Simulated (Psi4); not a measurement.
# HOF (SMILES OF) at CCSD(T)/aug-cc-pVTZ

What is the energy change on altering one bond length of HOF at CCSD(T)/aug-cc-pVTZ? 

The results are computed with Psi4 1.11.

2 further runs of the same task are left out: 2 set aside as unsound or not needed.

## 1. Starting point

HOF has 3 atoms, charge 0, and is taken as a singlet. SMILES: `OF`. Geometry: relaxed at PBE0-D4/def2-TZVP.

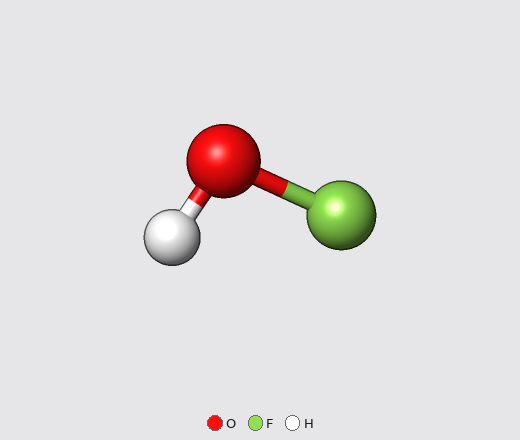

The structure, seen from a chosen angle (oxygen red, fluorine green, hydrogen white).

## 2. A single-point energy at CCSD(T)/aug-cc-pVTZ

fho.json reads:

```json
{
  "schema_name": "qcschema_input",
  "schema_version": 1,
  "molecule": {
    "schema_name": "qcschema_molecule",
    "schema_version": 2,
    "symbols": ["O", "F", "H"],
    "geometry": [0.81369717, -0.39748499, 0.40880445, -0.41934912, 1.91735392, -0.02074919, -0.39436694, -1.51986893, -0.38805526],
    "molecular_charge": 0,
    "molecular_multiplicity": 1,
    "fix_symmetry": "c1"
  },
  "driver": "energy",
  "model": {
    "method": "ccsd(t)",
    "basis": "aug-cc-pVTZ"
  },
  "keywords": {
    "puream": true,
    "e_convergence": 1e-09,
    "d_convergence": 1e-08,
    "scf_type": "pk",
    "num_frozen_docc": 2
  }
}
```

Launch:

```
$ psi4 --qcschema fho.json -n 1 --memory 2200MB
```

stdout:

```text
[...]
  Running in c1 symmetry.
[...]
  Nuclear repulsion =   34.062701197293578
[...]
  Multiplicity = 1
[...]
  Nalpha       = 9
  Nbeta        = 9
[...]
    Number of basis functions: 115
[...]
   @RHF iter   1:  -174.78021488516947   -6.97274e-01   2.40209e-03 DIIS/ADIIS
[...]
   @RHF iter  12:  -174.80941432769393   -2.27374e-12   4.40730e-09 DIIS
[...]
    Orbital Energies [Eh]
    ---------------------
    Doubly Occupied:
       1A    -26.350539     2A    -20.693256     3A     -1.658695
       4A     -1.313583     5A     -0.783497     6A     -0.729944
       7A     -0.694617     8A     -0.605396     9A     -0.541527
[...]
  @RHF Final Energy:  -174.80941432769393
   => Energetics <=
    Nuclear Repulsion Energy =             34.0627011972935776
    One-Electron Energy =                -311.0021229076441500
    Two-Electron Energy =                 102.1300073826566575
    Total Energy =                       -174.8094143276939292
[...]
 Multipole Moments:
 ------------------------------------------------------------------------------------
     Multipole            Electronic (a.u.)      Nuclear  (a.u.)        Total (a.u.)
 ------------------------------------------------------------------------------------
 L = 1.  Multiply by 2.5417464519 to convert [e a0] to [Debye]
 Dipole X            :         -0.3414949           -0.0741923           -0.4156872
 Dipole Y            :          0.9969408           -1.7197104           -0.7227695
 Dipole Z            :          0.0000000           -0.0000000            0.0000000
 Magnitude           :                                                    0.8337815
[...]
      * MP2 total energy                      = -175.326415526451086
[...]
      * CCSD total energy                     = -175.331391605854463
[...]
      * CCSD(T) total energy                  = -175.350652769059479
[...]
```

The result, in JSON:

```text
{
 "driver": "energy",
 "model": {
  "method": "ccsd(t)",
  "basis": "aug-cc-pVTZ"
 },
 "success": true,
 "return_result": -175.35065276905948,
 "properties": {
  "calcinfo_nbasis": 115,
  "calcinfo_nmo": 115,
  "calcinfo_nalpha": 9,
  "calcinfo_nbeta": 9,
  "calcinfo_natom": 3,
  "nuclear_repulsion_energy": 34.06270119729358,
  "return_energy": -175.35065276905948,
  "scf_one_electron_energy": -311.00212290764415,
  "scf_two_electron_energy": 102.13000738265666,
  "scf_dipole_moment": [-0.41568719455138214, -0.72276954021762, 1.8243232592208434e-16],
  "scf_total_energy": -174.80941432769393,
  "scf_iterations": 12,
  "mp2_same_spin_correlation_energy": -0.12960526575188824,
  "mp2_opposite_spin_correlation_energy": -0.38739593300358655,
  "mp2_singles_energy": -8.552139031659544e-26,
  "mp2_doubles_energy": -0.5170011987554748,
  "mp2_correlation_energy": -0.5170011987554748,
  "mp2_total_energy": -175.3264155264511,
  "ccsd_same_spin_correlation_energy": -0.11403361134830003,
  "ccsd_opposite_spin_correlation_energy": -0.4079436668105596,
  "ccsd_singles_energy": 0.0,
  "ccsd_doubles_energy": -0.5219772781588596,
  "ccsd_correlation_energy": -0.5219772781588597,
  "ccsd_total_energy": -175.33139160585446,
  "ccsd_iterations": 17,
  "ccsd_prt_pr_correlation_energy": -0.5412384413638834,
  "ccsd_prt_pr_total_energy": -175.35065276905948
 }
}
```

Wall time 46 s (1 thread of Intel Xeon Platinum 8488C (Sapphire Rapids), shared host); peak memory 2.1 GiB.

## 3. The distorted shape at the same level

fho.py reads:

```python
import psi4

psi4.set_memory('2200 MB')
psi4.set_num_threads(1)
psi4.core.set_output_file('output.dat', False)

mol = psi4.geometry("""
0 1
O
F 1 1.406397
H 1 1.1145 2 99.05737
units angstrom
symmetry c1
no_reorient
no_com
""")

psi4.set_options({
    'basis': 'aug-cc-pVTZ',
    'puream': True,
    'e_convergence': 1e-09,
    'd_convergence': 1e-08,
    'scf_type': 'pk',
    'num_frozen_docc': 2,
})

energy_value, wavefunction = psi4.energy("ccsd(t)", return_wfn=True)
print(f'ccsd(t) energy: {energy_value:.10f} Eh')
```

Launch:

```
$ python fho.py
```

output.dat:

```text
[...]
  Running in c1 symmetry.
[...]
  Nuclear repulsion =   33.360961466309391
[...]
  Multiplicity = 1
[...]
  Nalpha       = 9
  Nbeta        = 9
[...]
    Number of basis functions: 115
[...]
   @RHF iter   1:  -174.75686175958518   -7.64895e-01   2.40051e-03 DIIS/ADIIS
[...]
   @RHF iter  12:  -174.78874038782612   -8.29914e-12   7.88480e-09 DIIS
[...]
    Orbital Energies [Eh]
    ---------------------
    Doubly Occupied:
       1A    -26.344960     2A    -20.701176     3A     -1.649678
       4A     -1.280540     5A     -0.756505     6A     -0.724499
       7A     -0.685847     8A     -0.585727     9A     -0.535101
[...]
  @RHF Final Energy:  -174.78874038782612
   => Energetics <=
    Nuclear Repulsion Energy =             33.3609614663093907
    One-Electron Energy =                -309.7713385981772944
    Two-Electron Energy =                 101.6216367440417656
    Total Energy =                       -174.7887403878261239
[...]
 Multipole Moments:
 ------------------------------------------------------------------------------------
     Multipole            Electronic (a.u.)      Nuclear  (a.u.)        Total (a.u.)
 ------------------------------------------------------------------------------------
 L = 1.  Multiply by 2.5417464519 to convert [e a0] to [Debye]
 Dipole X            :          0.2424952           -1.0318155           -0.7893203
 Dipole Y            :         -1.0347022            1.4904120            0.4557097
 Dipole Z            :         -0.0000000            0.0000000           -0.0000000
 Magnitude           :                                                    0.9114263
[...]
      * MP2 total energy                      = -175.312508931787960
[...]
      * CCSD total energy                     = -175.316781585419932
[...]
      * CCSD(T) total energy                  = -175.337002169250326
```

Standard output:

```text
ccsd(t) energy: -175.3370021693 Eh
```

Wall time 50 s (1 thread of Intel Xeon Platinum 8488C (Sapphire Rapids), shared host); peak memory 2.1 GiB.

## 4. Outcome

Level: CCSD(T)/aug-cc-pVTZ, 2 core orbitals frozen.

| quantity | value |
| --- | --- |
| first shape: total energy | -175.35065 Eh |
| first shape: HOMO energy (Hartree–Fock orbitals) | -14.74 eV |
| first shape: LUMO energy (Hartree–Fock orbitals) | 0.79 eV |
| first shape: HOMO–LUMO gap (Hartree–Fock orbitals) | 15.53 eV |
| first shape: correlation energy (2 core orbitals frozen) | -541.2 mEh |
| first shape: (T) correction | -19.26 mEh |
| first shape: T1 diagnostic | 0.013 |
| distorted shape: total energy | -175.33700 Eh |
| distorted shape: HOMO energy (Hartree–Fock orbitals) | -14.56 eV |
| distorted shape: LUMO energy (Hartree–Fock orbitals) | 0.69 eV |
| distorted shape: HOMO–LUMO gap (Hartree–Fock orbitals) | 15.25 eV |
| distorted shape: correlation energy (2 core orbitals frozen) | -548.3 mEh |
| distorted shape: (T) correction | -20.22 mEh |
| distorted shape: T1 diagnostic | 0.014 |
| energy change with the O1–H3 bond stretched from 0.969 to 1.115 Å | 0.371 eV |

What this shows: With the O1–H3 bond stretched from 0.969 to 1.115 Å the energy rises by 0.37 eV (8.6 kcal/mol). The first shape isn't relaxed at this level, so the change isn't measured from a minimum. The triples (first shape) make up 3.6 % of the correlation energy. The triples (distorted shape) make up 3.7 % of the correlation energy.
